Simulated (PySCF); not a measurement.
Run report: C$_{5}$H$_{11}$NO$_{2}$, NMR shielding calculation

System: C$_{5}$H$_{11}$NO$_{2}$, SMILES COCC(=O)N(C)C.
Method: GIAO PBE0/pcSseg-1 NMR shielding, non-relativistic, gas phase (PySCF 2.14.0).

The geometry comes from this level: GFN2-xTB. Figures and captions count atoms from 1; the log counts them from 0 in places.

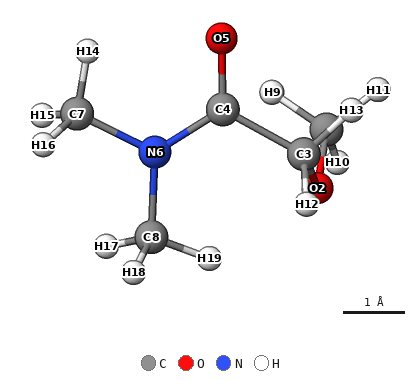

Figure 1. The input geometry (ball-and-stick view, seen at a tilt; atoms are numbered from 1 in the order of the input). Bond lengths as drawn: C–C 1.54 Å, C–H 1.09 to 1.10 Å, C–N 1.35 to 1.45 Å and C–O 1.22 to 1.41 Å.

**Input file**
```
{"job": {"kind": "nmr", "xc": "PBE0", "basis": "pcSseg-1", "pop": false}, "charge": 0, "multiplicity": 1}
C      2.411850    -0.732091    -0.447074
O      1.447242    -1.232086     0.449115
C      0.907280    -0.237681     1.291801
C      0.068663     0.826161     0.569240
O      0.367686     2.004520     0.653984
N     -0.993542     0.396893    -0.141276
C     -1.852224     1.369175    -0.779990
C     -1.447098    -0.969577    -0.231326
H      1.984823     0.021791    -1.116934
H      2.760456    -1.582385    -1.029689
H      3.254818    -0.285287     0.092069
H      0.288494    -0.759873     2.027111
H      1.709288     0.299073     1.817248
H     -1.438546     2.359217    -0.599521
H     -1.900715     1.183091    -1.855042
H     -2.860727     1.313249    -0.363846
H     -1.744649    -1.175963    -1.261483
H     -2.315958    -1.128367     0.416258
H     -0.656944    -1.660609     0.043800
```

The first line tells a small driver script what to run in PySCF; the rest is the geometry in Å.

Launch command:
```bash
OMP_NUM_THREADS=1 python <driver script> task.json out
```

**Log**
```
coarse grid: 15488 points
cycle   1  E = -401.5979084486  dE =  1.138e+00  |g| = 9.450e-01  |ddm| = 3.676e+00
cycle   2  E = -401.0458061587  dE =  5.521e-01  |g| = 1.925e+00  |ddm| = 2.504e+00
cycle   3  E = -401.7578236508  dE = -7.120e-01  |g| = 2.407e-01  |ddm| = 1.924e+00
cycle   4  E = -401.7676786148  dE = -9.855e-03  |g| = 1.177e-01  |ddm| = 2.807e-01
cycle   5  E = -401.7700838641  dE = -2.405e-03  |g| = 2.531e-02  |ddm| = 8.933e-02
cycle   6  E = -401.7702217013  dE = -1.378e-04  |g| = 5.775e-03  |ddm| = 2.297e-02
cycle   7  E = -401.7702281257  dE = -6.424e-06  |g| = 1.181e-03  |ddm| = 4.817e-03
final grid: 148544 points
cycle   8  E = -401.8380738984  dE = -2.346e-05  |g| = 1.531e-02  |ddm| = 2.865e-02
cycle   9  E = -401.8379729079  dE =  1.010e-04  |g| = 2.776e-02  |ddm| = 2.891e-02
cycle  10  E = -401.8381170475  dE = -1.441e-04  |g| = 3.739e-03  |ddm| = 2.086e-02
cycle  11  E = -401.8381197001  dE = -2.653e-06  |g| = 5.041e-04  |ddm| = 2.629e-03
cycle  12  E = -401.8381197411  dE = -4.097e-08  |g| = 1.679e-04  |ddm| = 5.021e-04
cycle  13  E = -401.8381197469  dE = -5.798e-09  |g| = 2.854e-05  |ddm| = 1.677e-04
cycle  14  E = -401.8381197471  dE = -1.620e-10  |g| = 9.934e-06  |ddm| = 3.491e-05
```

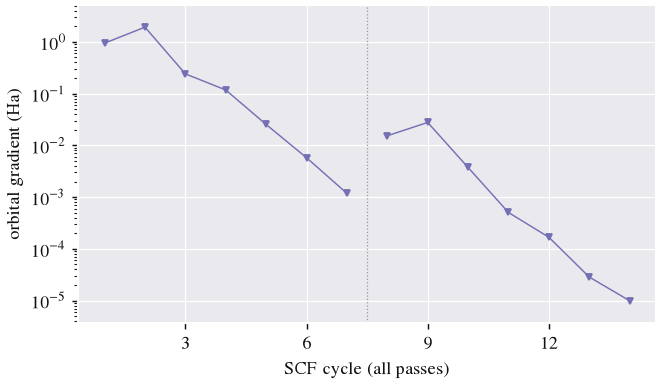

Figure 2. Convergence of the self-consistent field: orbital gradient against the SCF cycle. The dotted line marks the change from a coarse to the final integration grid. The first 7 cycles use a coarse grid, the final grid takes over at cycle 8, and the field converges after 14 cycles in all.

```
converged SCF energy = -401.8381197471

GIAO shielding tensors (ppm)
atom      isotropic    diamagn.    paramagn.     s11        s22        s33       span
  0 C      127.093     245.985    -118.892     95.270    103.834    182.175     86.905
  1 O      308.011     396.354     -88.343    269.571    314.579    339.882     70.311
  2 C      108.539     247.755    -139.216     81.671    102.407    141.538     59.867
  3 C       16.558     250.544    -233.986    -67.488     24.764     92.399    159.887
  4 O     -102.479     401.999    -504.478   -417.154   -197.107    306.824    723.979
  5 N      146.625     333.074    -186.449     34.624    176.646    228.604    193.979
  6 C      151.730     245.163     -93.433    126.171    143.634    185.385     59.213
  7 C      150.572     247.833     -97.261    131.055    135.295    185.364     54.309
  8 H       28.344      31.459      -3.115     24.213     27.722     33.097      8.884
  9 H       27.928      28.956      -1.028     24.132     25.414     34.237     10.105
 10 H       28.363      28.756      -0.393     24.911     25.676     34.501      9.591
 11 H       27.179      30.673      -3.493     25.054     26.377     30.107      5.053
 12 H       27.858      30.680      -2.823     23.528     28.033     32.012      8.484
 13 H       26.851      30.199      -3.348     21.590     27.405     31.558      9.968
 14 H       29.502      29.826      -0.324     24.766     27.681     36.058     11.292
 15 H       29.548      28.734       0.814     24.910     27.413     36.321     11.412
 16 H       29.100      31.162      -2.062     25.390     26.946     34.964      9.575
 17 H       29.031      30.333      -1.302     25.010     26.386     35.698     10.688
 18 H       27.155      31.626      -4.471     20.972     28.641     31.851     10.879
```

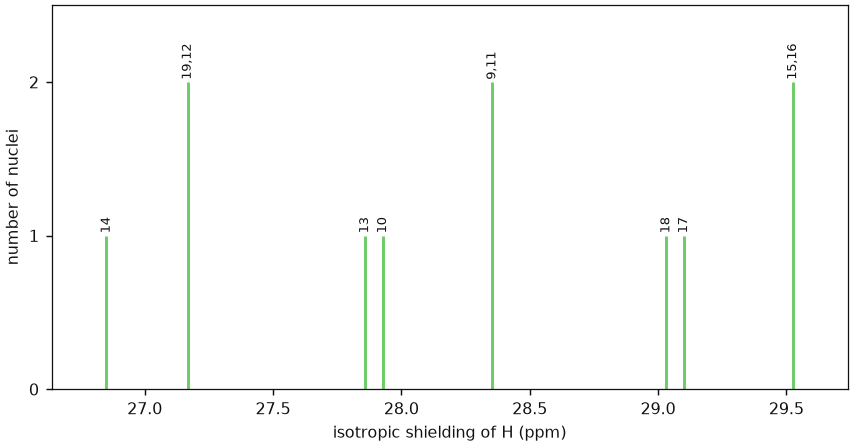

Figure 3. Isotropic shieldings of the hydrogen nuclei in this fixed geometry, labelled by atom number; shielding grows to the right, so chemical shift grows to the left. The least shielded is H14 (26.9 ppm), the most shielded H16 (29.5 ppm).

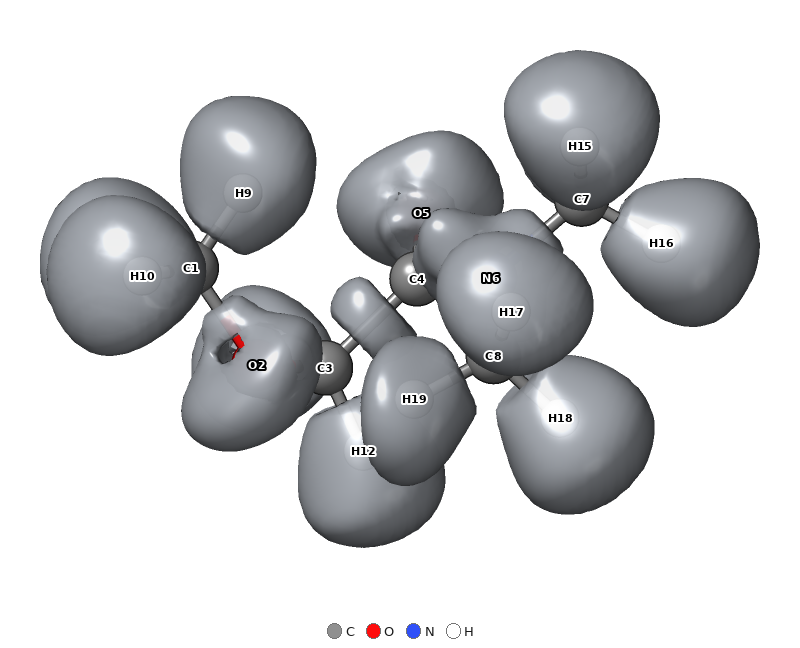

Figure 4. Isosurface of the electron localisation function at 0.75 (grey), seen at an oblique angle. Only the valence region is drawn (cores and ρ < 0.01 e/Å³ removed). Along the contacts the grid gives the following. C–O (1.22 Å): the ELF peaks at about 0.90 between the atoms (a double or triple bond). C–N (1.35 Å): the ELF peaks at about 0.90 between the atoms, as expected for localised, shared-pair bonding.

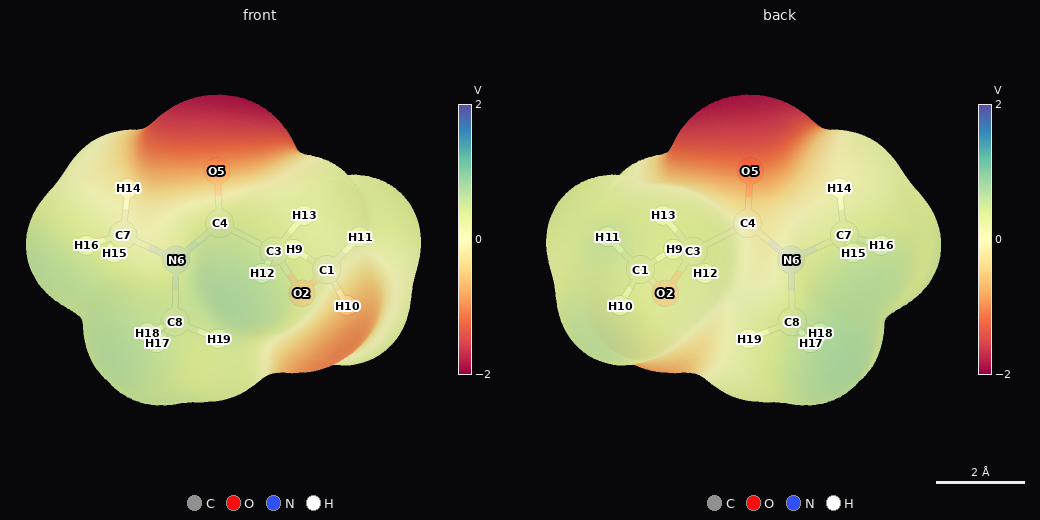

Figure 5. The molecular electrostatic potential painted on the density surface at 0.001 e/bohr³, seen face on and from behind; the colour scale runs from red (negative) to blue (positive). Its dipole moment is 2.75 D.

**Key numbers**

- outcome: converged
- total energy: −401.838120 hartree
- HOMO: −6.90 eV
- LUMO: 0.49 eV
- dipole moment: 2.75 D
- isotropic shielding, C: 16.6 to 151.7 ppm
- isotropic shielding, O: −102.5 to 308.0 ppm
- isotropic shielding, N: 146.6 ppm
- isotropic shielding, H: 26.9 to 29.5 ppm
- hardware: 1 CPU thread, shared host
- wall time: 99 s
- peak memory: 0.86 GiB

Settings chosen away from the usual ones: PBE0/pcSseg-1.
